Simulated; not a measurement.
# (PbSe)1(SnTe)2 [001] superlattice, started as rocksalt type: phonons and vibrational spectra, part 2 of 2

Aim: the vibrations of (PbSe)1(SnTe)2 [001] superlattice, started as rocksalt type, their spectra, and whether the structure is stable.

DFT PBEsol, scalar-relativistic, plane waves, PAW.

So far. Step 3 (Tight relaxation): The largest force component left is 0.31 meV/Å and the pressure is 0.005 GPa, within the tolerances set. The cell now holds 30.16 Å³/atom. The relaxed cell has a = 4.403, c = 18.669 Å (conventional setting).

The structure was built from a prototype and need not be the compound's stable phase.

## 4. Zone-centre response

The zone centre is the only wavevector solved here; it holds the modes that light can see, as far as symmetry allows. No field response is asked.

Contents of input.yaml:

```yaml
crystal:
  lattice:
    - [3.1135444603, 3.1135444603, 0.0]
    - [-3.1135444603, 3.1135444603, 0.0]
    - [3.1135444603, 0.0, 9.3343376739]
  atoms:
    - { symbol: Pb, position: [0.0, 0.0, 0.0] }
    - { symbol: Se, position: [0.5, 0.5, 0.0] }
    - { symbol: Sn, position: [0.3401045489, 0.6598954511, 0.3197909022] }
    - { symbol: Sn, position: [0.6598954511, 0.3401045489, 0.6802090978] }
    - { symbol: Te, position: [0.8290708681, 0.1709291319, 0.3418582638] }
    - { symbol: Te, position: [0.1709291319, 0.8290708681, 0.6581417362] }
kpoints:
  mp_grid: { grid: [8, 8, 8] }
hamiltonian:
  xc: pbesol
scf:
  occupations: { method: gaussian, width: 0.01 }
output:
  eigenvalues: true
phonons:
  method: dfpt
```

Launch:

```
> dft run input.yaml --threads 4 --pin off --max-ram 14336MiB --backend cpu --events-out ev --progress --plain --runs-dir out
```

Numbers of over 12 decimals in the logs are rounded to 6 here.

The program printed:

```text
Warning: crystal.symmetry: narrowed to the stabiliser of the run's FFT grids — unitary ops 16 → 4. A phonons.method: dfpt run fills in the rows of the dynamical matrix that it does not solve by its symmetry operations, which is exact only for operations that map its FFT grids onto themselves: filled in by any other, the frequencies could depend on the order in which like atoms are typed, or, by more than the grids' own error, on where the crystal sits among the grids' points. Excluded: 12 operations. The run can therefore solve more perturbations, solve them on more k-points, or both, and cost more. [rest of the remark cut]
[...]
Crystal: 6 atoms, lattice volume = 180.977 Å³
Basis set: ecut = 420 eV, 3591 PW (Γ), exchange–correlation on 60×60×144 points (8 copies of the dense FFT grid, shifted against one another)
Bands: 54, of which v1, the nominal top of the filled ones, is band 45 counted from 1 (44 counted from 0)
Symmetry: 16 space group operations
k-points: 150 of 512 (irreducible under 2 space group operations, time reversal used)
[...]
SCF iter   1: F=—  HF=-42883.847553 eV  |F-HF|=—  |Δ(HF+E_count)|=         —  Δρ=2.68e-3  dr2=2.76e-2  ethr=1.77e-3  ⟨swp⟩=7.3  Hψ=33046  notcnv=0
[...]
SCF iter  11: F=-42883.834940 eV  HF=-42883.834940 eV  |F-HF|=1.46e-11  |Δ(HF+E_count)|=  7.28e-12  Δρ=2.04e-8  dr2=1.70e-12  ethr=1.00e-12  ⟨swp⟩=11.9  Hψ=46078  notcnv=0
SCF 1 converged in 11 iterations: F = -42883.834940 eV  dr2 = 1.70e-12
[...]
DFPT response loops at Γ: preconditioner auto → Resta (q_TF=auto, 2.428 Å⁻¹)  ε∞=21.3 (no band partly filled); β = 1.00, the filter's whole step (`scf.mixing.beta` (0.50) is not read by the response loops at its default; to damp them type it under 1.00, their step now; it binds the ground state too); Broyden in place of MSR1
SCF converged after 11 iterations
Free energy (F): -42883.834940 eV
[...]
Internal energy: -42883.834940 eV  (E = F + TS)
E sigma→0 (E₀):  -42883.834940 eV
Fermi energy:    9.444979 eV
[...]
--- Band table (eV; the first three rows and the last of 150) ---
  k-point 0: bands = [... 41 lower, 6.1971, 7.4090, 7.4090, 7.4284, 12.1140, 12.5384, 12.8066, 13.2088, ... 5 higher]
  k-point 1: bands = [... 41 lower, 6.6557, 7.3751, 7.3751, 7.6066, 12.0667, 12.2004, 12.6282, 13.0580, ... 5 higher]
  k-point 2: bands = [... 41 lower, 7.2789, 7.2789, 7.3925, 8.0749, 11.3710, 11.9882, 12.2704, 12.8308, ... 5 higher]
  k-point 149: bands = [... 41 lower, 5.7919, 5.8511, 7.6006, 7.6660, 11.7794, 11.8269, 11.8783, 12.8049, ... 5 higher]
--- Phonons (Γ-DFPT): 12 representative perturbations + reference, on 150 of 512 k-points (Σ response iterations 37) ---
  ASR residual: 1.481e-4 → 0.000e0 eV/Å²; symmetrization residual: 4.671e-5 eV/Å²
  The last average, over the group as it would stand without the narrowing to the FFT grids, took up to 4.986e-5 eV/Å² of the zone centre's force constants
  ASR residual per site (eV/Å²): 1.48e-4 8.78e-5 6.89e-5 6.89e-5 7.41e-5 7.41e-5
  Γ frequencies (cm⁻¹): 0.00 0.00 0.00 14.20 14.20 33.33 33.33 37.53 47.21 47.21 67.39 67.39 76.25 81.10 84.76 84.76 96.48 100.36
  non-analytic LO–TO correction: not included (Born effective charges unavailable; polar crystals: no LO–TO splitting at Γ)
```

Run time: 8.4 min. Hardware: 4 threads of Arm Neoverse V1, shared host; peak memory 4.7 GiB; 33 min of CPU time.

Numbers from this step:

* sum-rule residual before enforcement: 1.48e-4 eV/Å²
* point group: 4/mmm
* highest optical mode at the zone centre (no LO-TO term): 100.4 cm⁻¹
* lowest optical zone-centre mode: 14.2 cm⁻¹

Without the LO-TO term. Patterns of degenerate modes are one choice out of their space. Modes at Γ, with each element's share of the kinetic energy:

```
mode  frequency (cm⁻¹)  symmetry  Pb %  Se %  Sn %  Te %
   1               0.0  acoustic    27    10    30    33
   2               0.0  acoustic    27    10    30    33
   3               0.0  acoustic    27    10    30    33
   4              14.2        Eu    64     3     0    32
   5              14.2        Eu    64     3     0    32
   6              33.3        Eg     0     0    65    35
   7              33.3        Eg     0     0    65    35
   8              37.5       A2u     9    17    36    39
   9              47.2        Eu     4    36    56     4
  10              47.2        Eu     4    36    56     4
  11              67.4        Eu     4    51    13    31
  12              67.4        Eu     4    51    13    31
  13              76.2       A2u    62     4    33     0
  14              81.1       A1g     0     0    90    10
  15              84.8        Eg     0     0    35    65
  16              84.8        Eg     0     0    35    65
  17              96.5       A2u     2    69     0    29
  18             100.4       A1g     0     0    10    90
```

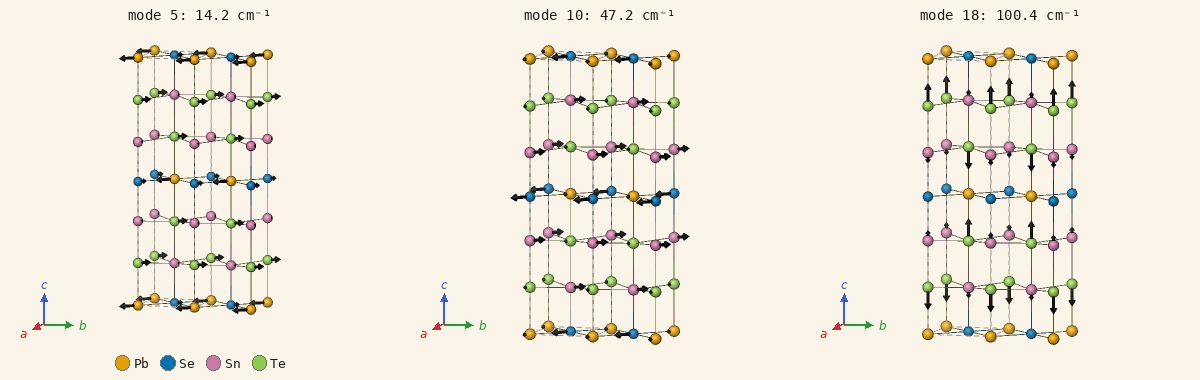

Displacement patterns of modes 5, 10 and 18 at Γ; arrows are exaggerated. 1×2×1 conventional cells are drawn. Some periodic images of atoms are drawn too.

Before it was imposed, the acoustic sum rule was missed by 1.5e-4 eV/Å². Small misses are needed for a sound result but don't prove that mesh and cutoff are converged. The lowest optical mode is real, 14.2 cm⁻¹.

## 5. Isotope substitution, element Pb, natural mass 207.2 amu

An isotope changes the mass and not the force constants, so no new electronic calculation is needed; the shifts show which modes move this element.

The same force constants with the mass of Pb changed from 207.200 to 203.973 u (phonopy, no LO-TO term). Both lists are sorted by frequency; levels can cross, so a row need not hold one and the same mode. Modes under 3 cm⁻¹ are left out. Isotope shifts, by row:

```
    q  rank  natural mass (cm⁻¹)  changed mass (cm⁻¹)
0 0 0     4                 14.2                14.27
0 0 0     5                 14.2                14.27
0 0 0     6                33.33                33.33
0 0 0     7                33.33                33.33
0 0 0     8                37.53                37.56
0 0 0     9                47.21                47.22
0 0 0    10                47.21                47.22
0 0 0    11                67.39                67.42
0 0 0    12                67.39                67.42
0 0 0    13                76.25                76.62
0 0 0    14                 81.1                 81.1
0 0 0    15                84.76                84.76
0 0 0    16                84.76                84.76
0 0 0    17                96.48                 96.5
0 0 0    18                100.4                100.4
```

A mode of this element alone would shift by +0.79 %. The highest zone-centre frequency without the field goes from 100.4 to 100.4 cm⁻¹ (+0.0 %).

## 6. Another isotope, element Se, natural mass 78.971 amu

The same for Se, from 78.97 to 81.92 u.

The same force constants with the mass of Se changed from 78.971 to 81.917 u (phonopy, no LO-TO term). Both lists are sorted by frequency; levels can cross, so a row need not hold one and the same mode. Modes under 3 cm⁻¹ are left out. Isotope shifts, by row:

```
    q  rank  natural mass (cm⁻¹)  changed mass (cm⁻¹)
0 0 0     4                 14.2                14.19
0 0 0     5                 14.2                14.19
0 0 0     6                33.33                33.33
0 0 0     7                33.33                33.33
0 0 0     8                37.53                37.42
0 0 0     9                47.21                46.89
0 0 0    10                47.21                46.89
0 0 0    11                67.39                66.78
0 0 0    12                67.39                66.78
0 0 0    13                76.25                76.18
0 0 0    14                 81.1                 81.1
0 0 0    15                84.76                84.76
0 0 0    16                84.76                84.76
0 0 0    17                96.48                95.28
0 0 0    18                100.4                100.4
```

A mode of this element alone would shift by -1.81 %. The highest zone-centre frequency without the field goes from 100.4 to 100.4 cm⁻¹ (+0.0 %).

## 7. Isotope substitution, element Sn, natural mass 118.71 amu

The same for Sn, from 118.71 to 123.91 u.

A mode of this element alone would shift by -2.12 %. The highest zone-centre frequency without the field goes from 100.4 to 100.2 cm⁻¹ (-0.2 %).

## 8. Isotope substitution, element Te, natural mass 127.6 amu

The same for Te, from 127.60 to 129.91 u.

A mode of this element alone would shift by -0.89 %. The highest zone-centre frequency without the field goes from 100.4 to 99.5 cm⁻¹ (-0.8 %).

## 9. Summary of results

| Item | Value |
| --- | --- |
| space group after relaxation (within 0.01 Å) | I4/mmm |
| volume per atom | 30.2 Å³ |
| gap on the k-mesh | 0.132 eV |
| highest optical mode at the zone centre (no LO-TO term) | 100 cm⁻¹ |
| lowest optical zone-centre mode | 14.2 cm⁻¹ |
| imaginary modes at Γ (the only wavevector solved) | none |

**Reading.** The structure is stable against zone-centre distortions, since no mode there is imaginary; other wavevectors were not solved, so zone-boundary instabilities are untested. Without the field, the optical modes at Γ span 14 to 100 cm⁻¹. No dispersion was computed. The highest mode in this list at Γ, 100.4 cm⁻¹, is mostly motion of Te (90 % of the kinetic energy). An optical mode within 15 cm⁻¹ of zero is at the mercy of small errors in the force constants, and even its sign is uncertain. Spin-orbit coupling is left out, which can matter for the heavy elements here. The starting cell was built on a prototype and not taken from a measurement, so the phase need not exist. These are harmonic frequencies at zero temperature: anharmonic shifts, linewidths and thermal expansion are left out.

[Logs are printed without paths, hosts, clocks, repeated set-up lines and the standing remarks that a program may print on its own settings, such as how far it seeks lower states.]

[Hosts, paths, dates, database ids (printed as entryN), source tags and the programs' standing remarks are cut or masked in the printed files.]
